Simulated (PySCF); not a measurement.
# CH4ClSi (SMILES [SiH3][CH]Cl): levels of theory compared

Aim: a comparison of 3 runs (MC-PDFT(9,9)/pcseg-0, DF-CCSD(T)/6-31++G**, MC-PDFT(9,9)/6-311++G**) of CH4ClSi. The job is set up through a Python script.

The calculation is run with PySCF 2.14.0.

### Step 1. Starting point

CH4ClSi: 7 atoms, total charge 0, spin state doublet. SMILES: `[SiH3][CH]Cl`. Geometry: relaxed at GFN2-xTB.

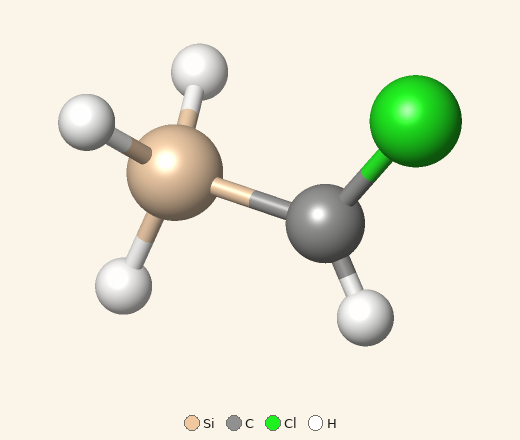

Viewed from a chosen angle; silicon light orange, carbon grey, chlorine green, hydrogen white.

### Step 2. A single-point energy at MC-PDFT(9,9)/pcseg-0 (run 1)

The input, job.py:

```python
import numpy
from pyscf import gto, scf, mp, mcscf, mcpdft

mol = gto.M(
    atom='''
Si
C 1 1.857989
Cl 2 1.691217 1 121.69306
H 1 1.465939 2 110.21115 3 -58.64324
H 1 1.460971 4 111.30486 2 116.92485
H 1 1.466954 5 111.05334 4 -120.5851
H 2 1.078934 3 112.99105 1 178.98722
''',
    verbose=4,
    spin=1,
    max_memory=1860,
    basis='pcseg-0',
)

hf = scf.ROHF(mol)
hf.max_cycle = 100
hf.kernel()
if not hf.converged:
    hf = hf.newton().run(hf.mo_coeff, hf.mo_occ)

pt = mp.MP2(scf.addons.convert_to_uhf(hf)).run()
noons, natorbs = mcscf.addons.make_natural_orbitals(pt)
print('natural occupations', numpy.round(noons[:40], 4))
cas = mcpdft.CASSCF(hf, 'tPBE0', 9, 9)
cas.fix_spin_(ss=0.75)
cas.natorb = True
cas.kernel(natorbs)
e_final = cas.e_tot
print('E = %.10f Eh' % e_final)
```

Launch:

```
OMP_NUM_THREADS=1 python job.py
```

Output:

```text
PySCF version 2.14.0

[... 59 lines left out ...]
converged SCF energy = -787.462774320522
[... 39 lines left out ...]
sorting_mo_energy = False
[... 49 lines left out ...]
1-step CASSCF converged in  17 macro (286 JK  61 micro) steps
[... 3 lines left out ...]
Natural orbital (expansion on meta-Lowdin AOs) in CAS space
[... 27 lines left out ...]
CASSCF energy = -787.538754992617
[... 2 lines left out ...]
MC-PDFT state 0 E = -788.3997525659412, Eot(t0.25*HF + 0.75*PBE, 0.25*HF + 0.75*PBE) = -41.7250561408163
E = -788.3997525659 Eh
```

Run time: 8.7 s. Hardware: 1 thread of Arm Neoverse V2, shared host; peak memory 0.37 GiB.

### Step 3. A single-point energy at DF-CCSD(T)/6-31++G(d,p) (density fitting with aug-cc-pvtz-jkfit, spherical functions) (run 2)

The input, calc.py:

```python
from pyscf import gto, scf, cc

molecule = gto.M(
    atom='''
Si
C 1 1.857989
Cl 2 1.691217 1 121.69306
H 1 1.465939 2 110.21115 3 -58.64324
H 1 1.460971 4 111.30486 2 116.92485
H 1 1.466954 5 111.05334 4 -120.5851
H 2 1.078934 3 112.99105 1 178.98722
''',
    basis='6-31++g**',
    max_memory=1860,
    verbose=3,
    spin=1,
)

mf = scf.UHF(molecule)
mf = mf.density_fit(auxbasis='aug-cc-pvtz-jkfit')
mf.max_cycle = 100
mf.kernel()
if not mf.converged:
    mf = mf.newton().run(mf.mo_coeff, mf.mo_occ)

mycc = cc.CCSD(mf, frozen=11).density_fit()
mycc.kernel()
e_t = mycc.ccsd_t()
e_tot = mycc.e_tot + e_t
print('E = %.10f Eh' % e_tot)
mf.analyze()
```

Launch:

```
OMP_NUM_THREADS=1 python calc.py
```

Output:

```text
converged SCF energy = -788.550713362677  <S^2> = 0.76380145  2S+1 = 2.0137542
E(UCCSD) = -788.9387428541788  E_corr = -0.3880294915015664
UCCSD(T) correction = -0.0103845641215884
E = -788.9491274183 Eh
**** MO energy ****
                             alpha | beta                alpha | beta
MO #1   energy= -104.832456360218  | -104.831867926046  occ= 1 | 1
MO #2   energy= -68.7718331676448  | -68.7725577003972  occ= 1 | 1
MO #3   energy= -11.2933352322566  | -11.2693069378669  occ= 1 | 1
MO #4   energy= -10.5704707769133  | -10.5698546454069  occ= 1 | 1
MO #5   energy= -8.03806468608267  | -8.04005473589297  occ= 1 | 1
MO #6   energy= -8.03788375371987  | -8.03533411805836  occ= 1 | 1
MO #7   energy= -8.03568681039658  | -8.03325245058159  occ= 1 | 1
MO #8   energy= -6.13448008374229  | -6.13553377016329  occ= 1 | 1
MO #9   energy= -4.24040215287777  | -4.24153535200997  occ= 1 | 1
MO #10  energy= -4.24002463757094  | -4.24088509422137  occ= 1 | 1
MO #11  energy= -4.23941302203614  | -4.2408043822187   occ= 1 | 1
MO #12  energy= -1.16929595463581  | -1.14673950803942  occ= 1 | 1
MO #13  energy= -0.904692438336405 | -0.83981141666208  occ= 1 | 1
MO #14  energy= -0.7282930880298   | -0.719287360190467 occ= 1 | 1
MO #15  energy= -0.613764861172048 | -0.60037181429401  occ= 1 | 1
MO #16  energy= -0.559717110105983 | -0.531306995418873 occ= 1 | 1
[... 62 lines of this table left out ...]
MO #79  energy= 2.53001924052612   | 2.53409792922507   occ= 0 | 0
MO #80  energy= 2.58708081836633   | 2.60219216011129   occ= 0 | 0
MO #81  energy= 2.77679939624085   | 2.79962937948851   occ= 0 | 0
MO #82  energy= 2.83060908555094   | 2.8324886058563    occ= 0 | 0
MO #83  energy= 2.9377316922945    | 2.94211880224622   occ= 0 | 0
MO #84  energy= 3.13658102623606   | 3.13902343106146   occ= 0 | 0
MO #85  energy= 3.14826355512522   | 3.14897511065223   occ= 0 | 0
MO #86  energy= 3.70128577008497   | 3.70709796422205   occ= 0 | 0

To work with the spin densities directly, `use mulliken_meta_spin()` only printing them here.

 ** Mulliken spin pop alpha/beta on meta-lowdin orthogonal AOs **
 ** Mulliken Spin Density (per atom)  **
spin density of  0 Si =     -0.05646
spin density of  1 C =      1.02537
spin density of  2 Cl =      0.02812
spin density of  3 H =      0.02477
spin density of  4 H =     -0.00093
spin density of  5 H =      0.02689
spin density of  6 H =     -0.04776
 ** Mulliken pop alpha/beta on meta-lowdin orthogonal AOs **
 ** Mulliken atomic charges   ( Nelec_alpha | Nelec_beta ) **
charge of  0Si =      0.64037  (     6.65158      6.70805 )
charge of  1C =     -0.36019  (     3.69278      2.66741 )
charge of  2Cl =     -0.04202  (     8.53507      8.50695 )
charge of  3H =     -0.12376  (     0.57426      0.54950 )
charge of  4H =     -0.12491  (     0.56199      0.56292 )
charge of  5H =     -0.12431  (     0.57560      0.54871 )
charge of  6H =      0.13482  (     0.40871      0.45647 )
Dipole moment(X, Y, Z, Debye): -0.65125,  0.01220, -1.28259
```

It took 2.2 min on 1 thread of Arm Neoverse V2, shared host; peak memory 0.39 GiB.

### Step 4. A single-point energy at MC-PDFT(9,9)/6-311++G(d,p) (run 3)

The input, input.py:

```python
import numpy
from pyscf import gto, scf, mp, mcscf, mcpdft

mol = gto.Mole()
mol.atom = '''
Si
C 1 1.857989
Cl 2 1.691217 1 121.69306
H 1 1.465939 2 110.21115 3 -58.64324
H 1 1.460971 4 111.30486 2 116.92485
H 1 1.466954 5 111.05334 4 -120.5851
H 2 1.078934 3 112.99105 1 178.98722
'''
mol.spin = 1
mol.basis = '6-311++g**'
mol.max_memory = 1860
mol.verbose = 4
mol.charge = 0
mol.build()

mf = scf.ROHF(mol)
mf.max_cycle = 100
mf.kernel()
if not mf.converged:
    mf = mf.newton().run(mf.mo_coeff, mf.mo_occ)

pt = mp.MP2(scf.addons.convert_to_uhf(mf)).run()
noons, natorbs = mcscf.addons.make_natural_orbitals(pt)
print('natural occupations', numpy.round(noons[:40], 4))
cas = mcpdft.CASSCF(mf, 'tPBE0', 9, 9)
cas.fix_spin_(ss=0.75)
cas.natorb = True
cas.kernel(natorbs)
etot = cas.e_tot
print('E(%s) = %.9f' % ('MC-PDFT', etot))
```

Launch:

```
OMP_NUM_THREADS=1 python input.py
```

Output:

```text
PySCF version 2.14.0

[... 61 lines left out ...]
converged SCF energy = -788.601348253073
[... 36 lines left out ...]
sorting_mo_energy = False
[... 51 lines left out ...]
1-step CASSCF converged in  18 macro (319 JK  61 micro) steps
[... 3 lines left out ...]
Natural orbital (expansion on meta-Lowdin AOs) in CAS space
[... 27 lines left out ...]
CASSCF energy = -788.668846251353
[... 2 lines left out ...]
MC-PDFT state 0 E = -789.4491228913661, Eot(t0.25*HF + 0.75*PBE, 0.25*HF + 0.75*PBE) = -41.80902746184052
E(MC-PDFT) = -789.449122891
```

It took 84 s on 1 thread of Arm Neoverse V2, shared host; peak memory 0.73 GiB.

### Step 5. The series

```csv
run,level,integral approximation,active selection,energy (Eh),dipole moment (D) of the reference,wall time
1,"MC-PDFT(9,9)/pcseg-0",none,mp2 natural orbitals,-788.399753,1.91,8.7 s
2,"DF-CCSD(T)/6-31++G** (density fitting with aug-cc-pvtz-jkfit, spherical functions)",aug-cc-pvtz-jkfit,–,-788.949127,1.44,2.2 min
3,"MC-PDFT(9,9)/6-311++G**",none,mp2 natural orbitals,-789.449123,1.42,84 s
```

### Step 6. Outcome

| quantity | value |
| --- | --- |
| run 3: total energy | -789.44912 Eh |
| run 3: dipole moment (Hartree–Fock density) | 1.42 D |

All runs together took 3.8 min, the longest 2.2 min.
